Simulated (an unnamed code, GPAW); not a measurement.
# Ballistic transport through cyanobenzenedithiol between two Pd chains, from relaxation to T(E), part 2 of 4

Aim: the conductance of cyanobenzenedithiol between two Pd chains after relaxation, and whether geometry, basis or functional moves it most.

GPAW 26.7.0 and the unnamed code; unnamed-code plane waves; relaxation of the junction with the lead ends held (the session's first sound run).

So far: Set-up; Relaxing the atoms.

### 2. Relaxing the atoms (continued)

The steps of the relaxation (22 of 31):

```
step  energy less that of the first step (eV)  largest force component (eV/Å)
   1                                   0.0000                          4.5310
   2                                  -0.7250                          2.0096
   4                                  -1.1427                          0.3381
   5                                  -1.2591                          0.2713
   7                                  -1.4004                          0.1838
   8                                  -1.4560                          0.1095
  10                                  -1.4966                          0.0872
  11                                  -1.5069                          0.1220
  12                                  -1.5153                          0.1220
  14                                  -1.5254                          0.0953
  15                                  -1.5263                          0.0684
  17                                  -1.5284                          0.0526
  18                                  -1.5295                          0.0971
  20                                  -1.5352                          0.4056
  21                                  -1.5450                          0.6544
  22                                  -1.5298                          0.9456
  24                                  -1.5702                          0.0436
  25                                  -1.5764                          0.1290
  27                                  -1.5813                          0.0439
  28                                  -1.5823                          0.0487
  30                                  -1.5831                          0.0377
  31                                  -1.5832                          0.0144
```

Relaxation step 22 was tried and not accepted.

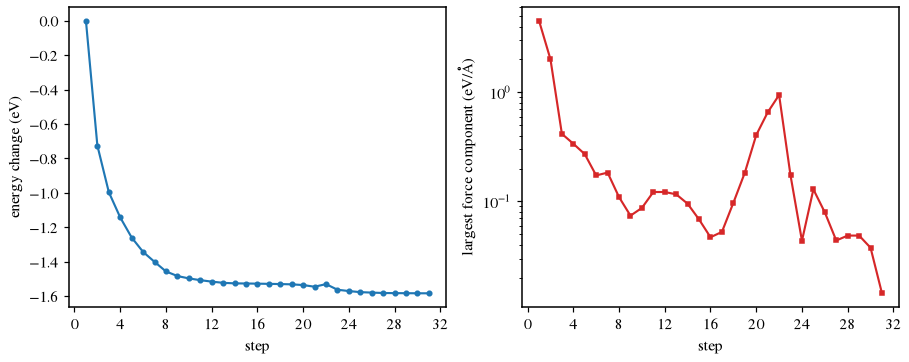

Energy and largest force along the relaxation.

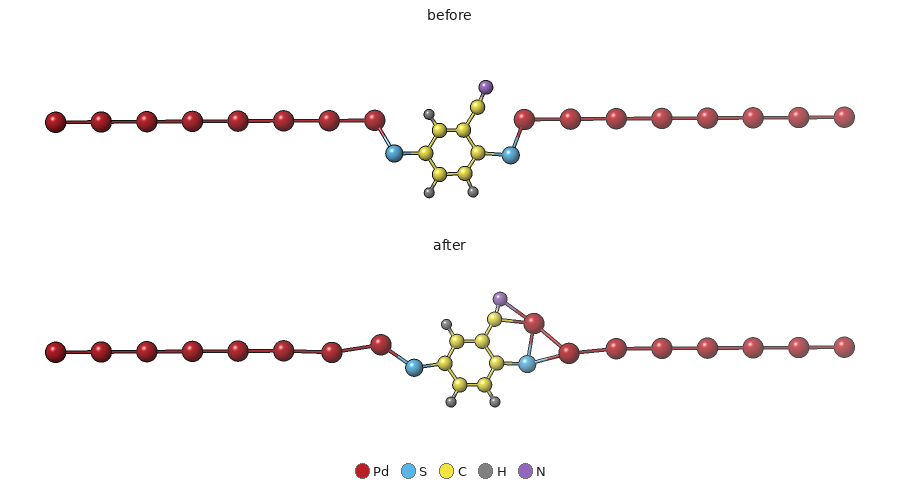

Before and after, at one scale.

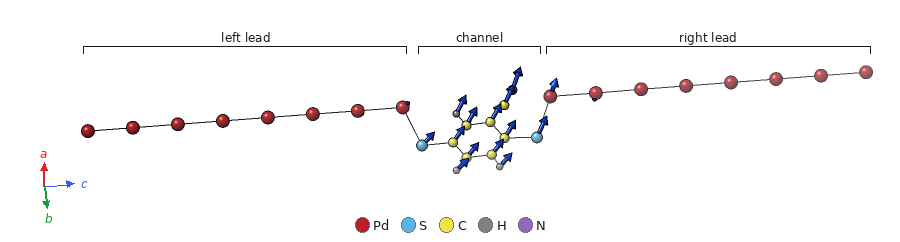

Displacements in the relaxation, scaled; the longest in the cell stands for 2.59 Å. N lies hidden behind other atoms in this view.

The atoms that moved most (Å):

```
atom     dx      dy     dz  length
 N20  0.859  -2.218  1.025   2.590
 C18  0.865  -1.846  1.136   2.334
 S21  1.058  -1.637  1.089   2.233
 H11  0.995  -1.517  1.122   2.134
 C15  0.943  -1.385  1.176   2.047
 C13  0.956  -1.371  1.107   2.005
 C19  1.003  -1.223  1.159   1.961
 C10  1.026  -0.961  1.161   1.823
```

The relaxed structure:

```cif
data_structure
_symmetry_space_group_name_H-M 'P 1'
_symmetry_Int_Tables_number 1
_cell_length_a 14.2629
_cell_length_b 9.1748
_cell_length_c 45.7352
_cell_angle_alpha 90.000
_cell_angle_beta 90.000
_cell_angle_gamma 90.000
_cell_volume 5984.85
loop_
_atom_site_label
_atom_site_type_symbol
_atom_site_fract_x
_atom_site_fract_y
_atom_site_fract_z
_atom_site_occupancy
Pd1 Pd 0.50000 0.50000 0.02733 1
Pd2 Pd 0.50000 0.50000 0.08199 1
Pd3 Pd 0.50000 0.50000 0.13666 1
Pd4 Pd 0.50000 0.50000 0.19132 1
Pd5 Pd 0.50000 0.50000 0.24598 1
Pd6 Pd 0.50000 0.50000 0.30064 1
Pd7 Pd 0.49306 0.50919 0.35826 1
Pd8 Pd 0.52069 0.49616 0.41724 1
S9 S 0.43456 0.56809 0.45563 1
C10 C 0.44943 0.53387 0.49328 1
H11 H 0.59599 0.46982 0.49643 1
H12 H 0.30343 0.59205 0.49929 1
C13 C 0.53152 0.49172 0.50843 1
C14 C 0.36753 0.55916 0.51049 1
C15 C 0.53094 0.47766 0.53909 1
C16 C 0.36643 0.54212 0.54056 1
H17 H 0.30147 0.56004 0.55260 1
C18 C 0.61323 0.43289 0.55496 1
C19 C 0.44794 0.50042 0.55591 1
N20 N 0.68854 0.39000 0.56253 1
S21 S 0.44169 0.45530 0.59372 1
Pd22 Pd 0.59548 0.42419 0.60229 1
Pd23 Pd 0.48467 0.53758 0.64175 1
Pd24 Pd 0.50000 0.50000 0.69936 1
Pd25 Pd 0.50000 0.50000 0.75402 1
Pd26 Pd 0.50000 0.50000 0.80868 1
Pd27 Pd 0.50000 0.50000 0.86334 1
Pd28 Pd 0.50000 0.50000 0.91801 1
Pd29 Pd 0.50000 0.50000 0.97267 1
```

Numbers from this step:

* free energy: -115518.1508 eV
* smearing term TS: 1.618 eV
* symmetry operations: 1

The relaxation lowered the energy of the cell by 1.58 eV.

### 3. Plane-wave reference (PBE)

Plane waves give the reference curve, free of the bias of atom-centred orbitals.

This step: unnamed-code plane waves; Landauer transmission by layers, zero bias (unnamed code).

Contents of input.yaml:

```yaml
crystal:
  lattice:
    - [14.2628593472, 0.0, 0.0]
    - [0.0, 9.1747842069, 0.0]
    - [0.0, 0.0, 45.7352221203]
  atoms:
    - { symbol: Pd, position: [0.5, 0.5, 0.0273312327] }
    - { symbol: Pd, position: [0.5, 0.5, 0.0819936982] }
    - { symbol: Pd, position: [0.5, 0.5, 0.1366561637] }
    - { symbol: Pd, position: [0.5, 0.5, 0.1913186292] }
    - { symbol: Pd, position: [0.5, 0.5, 0.2459810946] }
    - { symbol: Pd, position: [0.5, 0.5, 0.3006435601] }
    - { symbol: Pd, position: [0.4930634701, 0.5091862867, 0.3582620517] }
    - { symbol: Pd, position: [0.5206867469, 0.4961638826, 0.41724342] }
    - { symbol: S, position: [0.4345553729, 0.568090664, 0.4556278403] }
    - { symbol: C, position: [0.4494305085, 0.5338707652, 0.4932825712] }
    - { symbol: H, position: [0.5959944658, 0.4698198897, 0.4964267282] }
    - { symbol: H, position: [0.3034317326, 0.5920515494, 0.4992908417] }
    - { symbol: C, position: [0.5315160648, 0.4917221603, 0.5084281808] }
    - { symbol: C, position: [0.3675276502, 0.5591647674, 0.5104860771] }
    - { symbol: C, position: [0.5309385463, 0.4776550972, 0.5390947834] }
    - { symbol: C, position: [0.3664272442, 0.5421155888, 0.5405608551] }
    - { symbol: H, position: [0.3014665461, 0.5600403049, 0.5526049261] }
    - { symbol: C, position: [0.6132264545, 0.4328856854, 0.5549552324] }
    - { symbol: C, position: [0.4479441142, 0.5004165696, 0.555913168] }
    - { symbol: "N", position: [0.6885364522, 0.3900038639, 0.5625261802] }
    - { symbol: S, position: [0.4416858565, 0.4553008502, 0.5937164241] }
    - { symbol: Pd, position: [0.5954791224, 0.4241867586, 0.6022855925] }
    - { symbol: Pd, position: [0.484667925, 0.5375809594, 0.6417458054] }
    - { symbol: Pd, position: [0.5, 0.5, 0.6993564399] }
    - { symbol: Pd, position: [0.5, 0.5, 0.7540189054] }
    - { symbol: Pd, position: [0.5, 0.5, 0.8086813708] }
    - { symbol: Pd, position: [0.5, 0.5, 0.8633438363] }
    - { symbol: Pd, position: [0.5, 0.5, 0.9180063018] }
    - { symbol: Pd, position: [0.5, 0.5, 0.9726687673] }
kpoints:
  mp_grid: { grid: [1, 1, 2] }
hamiltonian:
  xc: pbe
scf:
  occupations: { method: fermi_dirac, width: 0.1 }
output:
  transmission:
    leads: [[0, 1]]
    e_range: [-2, 2]
    de: 0.025
    kmesh: [1, 1]
    reduced_basis: true
  write_potential: true
  write_density: true
  volumetric_format: npy
```

Command:

```console
> dft run input.yaml --threads 4 --pin off --max-ram 8192MiB --backend cpu --events-out ev --progress --plain --runs-dir out
```

Numbers of over 12 decimals in the logs are rounded to 6 here.

What it wrote:

```text
[...]
Crystal: 29 atoms, lattice volume = 5984.850 Å³
Basis set: ecut = 420 eV, 116965 PW (Γ)
Bands: 202, of which v1, the nominal top of the filled ones, is band 168 counted from 1 (167 counted from 0)
Symmetry: 1 space group operations
[...]
k-points: 2
[...]
SCF iter   1: F=—  HF=-115518.296988 eV  |F-HF|=—  |Δ(HF+E_count)|=         —  Δρ=4.21e-3  dr2=1.76e0  ethr=1.77e-3  ⟨swp⟩=13.5  Hψ=2127  notcnv=0  defer=19
[...]
SCF iter  13: F=-115518.150639 eV  HF=-115518.150638 eV  |F-HF|=7.20e-7  |Δ(HF+E_count)|=   1.51e-6  Δρ=9.04e-7  dr2=9.40e-8  ethr=2.98e-11  ⟨swp⟩=31.0  Hψ=2037  notcnv=0
[...]
SCF 1 converged in 13 iterations: F = -115518.150639 eV  dr2 = 9.40e-8
[...]
transmission: 8 of 73 steps passed
transmission: 15 of 73 steps passed
[...]
transmission: 73 of 73 steps passed
WARN: The input density's exchange-correlation potential varies sharply where the density is thin. Do not read a vacuum level from v_tot or v_xc, or from such a field of the output density. On a cell that repeats whose density bears no net charge and no dipole along the vacuum's axis use v_es (v_loc + v_h of the components); under efield.dipole_correction with no amplitude use v_es + v_field, which holds any external [...]
SCF converged after 13 iterations
Free energy (F): -115518.150639 eV
[...]
Internal energy: -115516.532589 eV  (E = F + TS)
E sigma→0 (E₀):  -115517.341614 eV
Entropy (-TS):   -1.618050 eV (-55.795 meV/atom)
Fermi energy:    -4.010136 eV
[...]
--- Band table (eV) ---
  k-point 0: bands = [... 164 lower, -4.1500, -4.1255, -4.0590, -4.0187, -3.9943, -3.9524, -3.9148, -3.9038, ... 30 higher]
  k-point 1: bands = [... 164 lower, -4.1509, -4.1165, -4.0420, -4.0140, -3.9981, -3.9683, -3.9267, -3.9044, ... 30 higher]
--- Transmission ---
  basis      : 1149 plane waves across, 73 finite elements along
  points     : 1, standing for a mesh of 1 x 1
  filling    : by the input's occupations and mesh, since the crystals that have channels conduct as metals do. If one of these is a semiconductor, that mesh has misplaced its level
  energies   : 161 from -2.000000 to 2.000000 eV about the Fermi level, 0.025000 eV apart; the leads are filled to 0.000000 eV, and channels, transmission and decay are at 0.000000 eV
  crystal 0  : Pd1, at the sites [0, 1], period 2.5000 Å, over 30.00 Å; its Hamiltonian steps by up to 3.6 meV
    offset         : up to 0.0000 Å between an atom of the period and one for which it stands
    filled         : 10.2 meV under the level at which it is neutral
    channels       : 4.000000e0 a spin
    conductance    : 2.3616e14 S/m² at 300 K; may be off by some 0.0 % by where its bands' edges are placed, 0.1 % from the distance to neutral
  junction   : crystal 0 to crystal 0, 0.70 to 43.93 Å
    transmission   : 8.485718e-1 a spin
    conductance    : 4.8575e13 S/m² at 300 K (4.8624e13 on every other energy)
    error estimate : 0.1 % from the energy spacing and 0.1 % from band edges of the leads and from resonances (wavevectors taken as independent; lower de), 2.1 % from the steps of its leads' Hamiltonians or their offsets (lay more layers), 2.9 % from the distance to neutral
    resistance     : 1.6351e-2 Ω µm² beyond half of each lead's own
```

Run time: 8.7 h. Hardware: 4 threads of Arm Neoverse N1, shared host; peak memory 6.6 GiB.

In the SCF lines HF is the Harris–Foulkes energy and dr2 the Hartree energy of the density residual, in eV; the loop may stop once dr2 is under the threshold and the program's other checks hold. Hψ counts applications of the Hamiltonian.

This step gave:

- free energy: -115518.1506 eV
- lead level: 0 eV from the Fermi level
- transmission at the Fermi level (one spin): 0.8486
- open channels of the lead at the Fermi level (one spin): 4
- step of the potential along the lead: 3.6 meV
- offset of the lead: 0 Å
- filling of the lead less its bulk value, in size: 10.2 meV
- conductance: 0.8204 G₀

One spin. Table of transmission, zone mean by energy, zero at the Fermi level:

```
energy (eV)  transmission, zone mean
     -2.000                    0.304
     -1.925                    0.933
     -1.800                    0.477
     -1.600                   0.0372
     -1.400                    0.178
     -1.200                    0.118
     -1.000                    0.202
     -0.800                    0.546
     -0.725                    0.737
     -0.600                    0.492
     -0.550                    0.366
     -0.400                    0.217
     -0.200                    0.723
     -0.075                    0.944
      0.000                    0.849
      0.175                    0.491
      0.200                   0.0325
      0.400                  0.00489
      0.600                  0.00490
      0.800                  0.00431
      1.000                  0.00382
      1.200                  0.00347
      1.400                  0.00324
      1.600                  0.00311
      1.800                  0.00300
      2.000                  0.00169
```

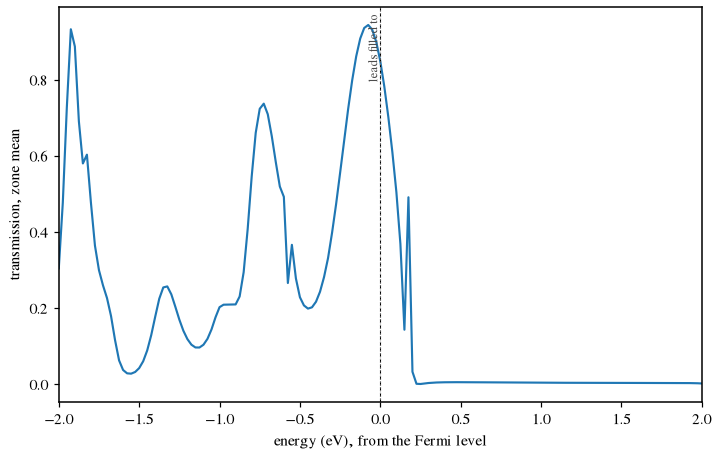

Transmission, zone mean, plotted against energy.

One spin. Open channels, zone mean against energy, zero at the Fermi level:

```csv
energy (eV),"open channels, zone mean"
-2.000,3
-1.800,3
-1.600,3
-1.400,3
-1.200,5
-1.000,5
-0.800,5
-0.600,5
-0.400,4
-0.200,4
0.000,4
0.200,1
0.400,1
0.600,1
0.800,1
1.000,1
1.200,1
1.400,1
1.600,1
1.800,1
2.000,1
```

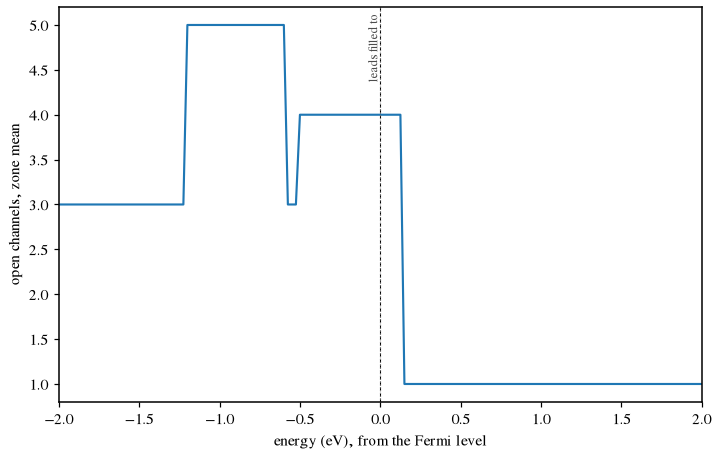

Open channels, zone mean against energy.

Crystal 0, spin -, k parallel (0, 0); distinct values, listed up to 1.5 1/Å. The Im kz of the slowest decaying states by energy, zero at the Fermi level:

```csv
energy (eV),decay 1 (Å⁻¹),decay 2 (Å⁻¹),decay 3 (Å⁻¹),decay 4 (Å⁻¹)
-2.000,0.728,0.817,0.817,1.31
-1.500,0.537,0.538,0.595,1.26
-1.000,0.417,1.21,1.25,1.27
-0.500,0.276,0.276,1.16,1.20
0.000,0.658,1.10,1.15,1.16
0.500,0.205,0.205,0.266,0.826
1.000,0.288,0.288,0.411,0.933
1.500,0.322,0.324,0.509,0.928
2.000,0.323,0.327,0.581,0.868
```

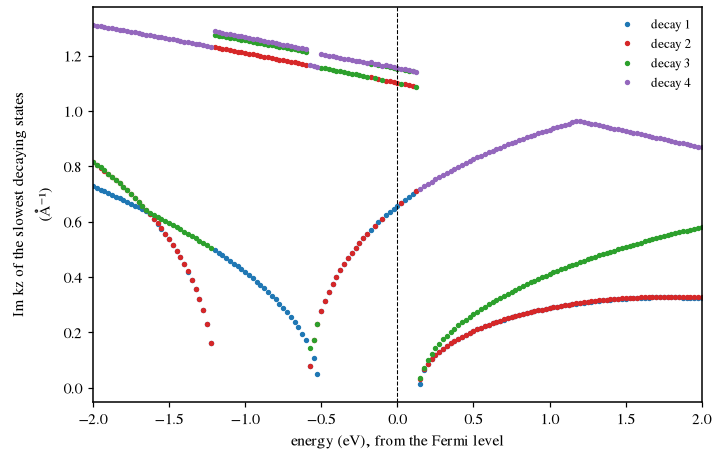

Im kz of the slowest decaying states, plotted against energy.

Crystal 0, spin -, k parallel (0, 0). Re kz of states that move upwards against energy, zero at the Fermi level:

```csv
energy (eV),channel 1 (Å⁻¹),channel 2 (Å⁻¹),channel 3 (Å⁻¹),channel 4 (Å⁻¹),channel 5 (Å⁻¹)
-2.000,-0.780,-0.780,0.603,-,-
-1.500,-0.615,-0.615,0.689,-,-
-1.000,-0.470,-0.469,0.494,0.495,0.783
-0.500,-0.324,-0.324,0.0808,0.899,-
0.000,-0.141,-0.140,0.426,1.08,-
0.500,0.585,-,-,-,-
1.000,0.695,-,-,-,-
1.500,0.781,-,-,-,-
2.000,0.853,-,-,-,-
```

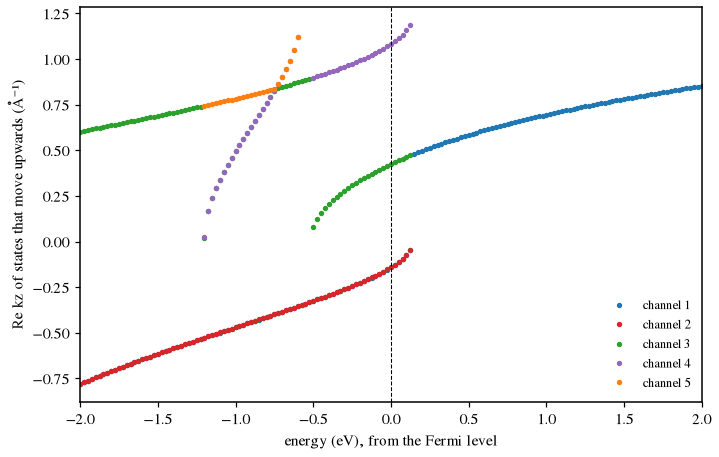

Re kz of states that move upwards against energy.

The electrostatic potential energy of an electron (with the applied field's), less the Fermi level, planar mean oscillates, so the rows of the table below give means over windows of 2.43 Å about each position, cut where the curve ends. Its first 14 maxima inside the range that stand out by 2 % of the span (Å: eV): 2.4: 5.14, 5.0: 5.14, 7.4: 5.13, 10.0: 5.12, 12.4: 5.10, 15.0: 5.07, 17.7: 5.00, 20.0: 4.75, 21.7: 4.76, 24.0: 4.45, 26.3: 4.47, 28.4: 4.51, 30.7: 4.98, 33.3: 5.06. Its first 14 minima: 1.3: 4.13, 3.7: 4.13, 6.3: 4.13, 8.7: 4.12, 11.3: 4.10, 13.7: 4.07, 16.4: 3.99, 19.0: 4.00, 20.9: 4.34, 23.2: 3.41, 25.4: 2.85, 27.4: 3.19, 29.3: 3.91, 32.0: 4.00.

Table of electrostatic potential energy of an electron (with the applied field's), less the Fermi level, planar mean by z; means over each step:

| z (Å) | electrostatic potential energy of an electron (with the applied field's), less the Fermi level, planar mean (eV) |
| --- | --- |
| 1.22 | 4.66 |
| 3.65 | 4.66 |
| 6.08 | 4.66 |
| 8.51 | 4.65 |
| 10.94 | 4.64 |
| 13.37 | 4.61 |
| 15.80 | 4.57 |
| 18.23 | 4.58 |
| 20.66 | 4.52 |
| 23.09 | 3.96 |
| 25.52 | 3.60 |
| 27.95 | 3.89 |
| 30.38 | 4.55 |
| 32.81 | 4.59 |
| 35.24 | 4.64 |
| 37.67 | 4.65 |
| 40.10 | 4.66 |
| 42.53 | 4.67 |
| 44.96 | 4.54 |

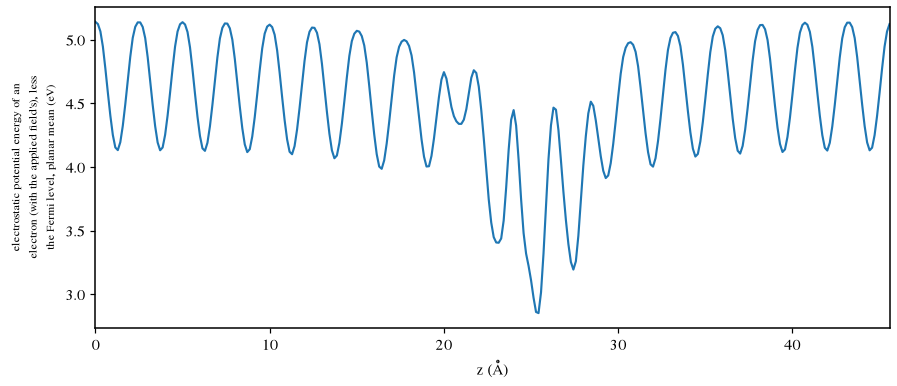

Electrostatic potential energy of an electron (with the applied field's), less the Fermi level, planar mean, plotted against z.

The valence density, planar mean oscillates, so the rows of the table below give means over windows of 2.43 Å about each position, cut where the curve ends. Its first 14 maxima inside the range that stand out by 2 % of the span (Å: e/Å³): 1.3: 0.130, 3.7: 0.131, 6.3: 0.130, 8.7: 0.131, 11.3: 0.130, 13.7: 0.130, 16.4: 0.130, 19.2: 0.130, 20.6: 0.0308, 23.0: 0.0736, 25.3: 0.102, 27.6: 0.155, 29.3: 0.131, 32.0: 0.130. Its first 14 minima: 2.4: 0.00936, 5.0: 0.00919, 7.4: 0.00936, 10.0: 0.00920, 12.4: 0.00935, 15.0: 0.00770, 17.7: 0.00651, 20.0: 0.0242, 21.7: 0.0188, 24.0: 0.0414, 26.4: 0.0385, 28.4: 0.0280, 30.7: 0.00752, 33.3: 0.00936.

Table of valence density, planar mean by z; means over each step:

| z (Å) | valence density, planar mean (e/Å³) |
| --- | --- |
| 1.22 | 0.0563 |
| 3.65 | 0.0563 |
| 6.08 | 0.0563 |
| 8.51 | 0.0563 |
| 10.94 | 0.0562 |
| 13.37 | 0.0561 |
| 15.80 | 0.0543 |
| 18.23 | 0.0497 |
| 20.66 | 0.0310 |
| 23.09 | 0.0486 |
| 25.52 | 0.0702 |
| 27.95 | 0.0872 |
| 30.38 | 0.0483 |
| 32.81 | 0.0545 |
| 35.24 | 0.0549 |
| 37.67 | 0.0552 |
| 40.10 | 0.0555 |
| 42.53 | 0.0558 |
| 44.96 | 0.0698 |

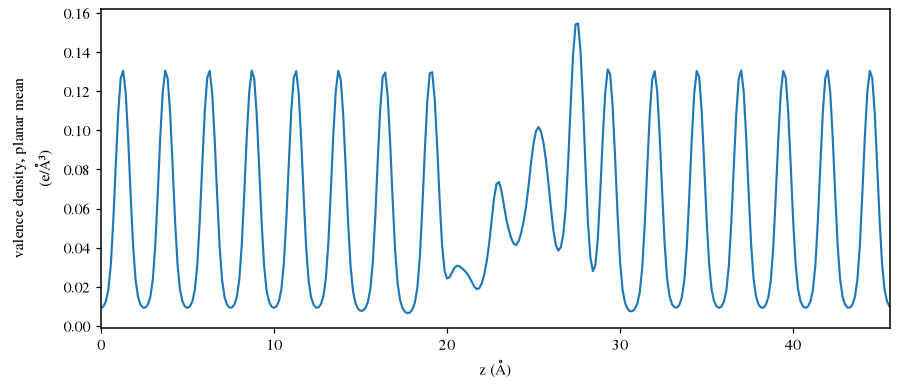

Valence density, planar mean, plotted against z.

T at the Fermi level is 0.849 of 4 open channels a spin.

(Part 2 of 4 ends here.)

[Logs are printed without paths, hosts, clocks, repeated set-up lines and the standing remarks that a program may print on its own settings, such as how far it seeks lower states.]

[Hosts, paths, dates, database ids (printed as entryN), source tags and the programs' standing remarks are cut or masked in the printed files.]
